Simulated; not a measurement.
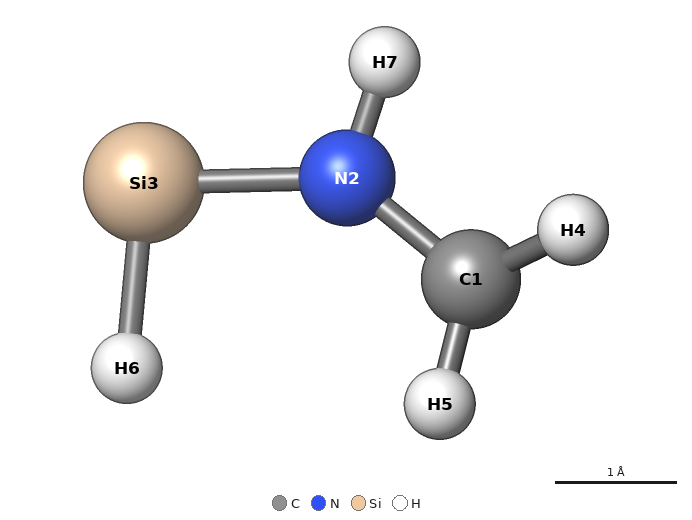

The atoms are numbered. State: charge −1, singlet. The geometry was computed by an optimisation with PBE0-D4/def2-TZVPD. No frequency run is at hand to confirm it as a minimum.

List the bonds and their lengths.

| bond | length (Å) |
| --- | --- |
| C1–N2 | 1.367 |
| C1–H4 | 1.087 |
| C1–H5 | 1.084 |
| N2–Si3 | 1.754 |
| N2–H7 | 1.014 |
| Si3–H6 | 1.553 |

Cost: the PBE0-D4/def2-TZVPD run behind this (7 atoms in its input) took 23 s (wall time) on 2 threads of Arm Neoverse V2. The host was shared, and the program was a development build.
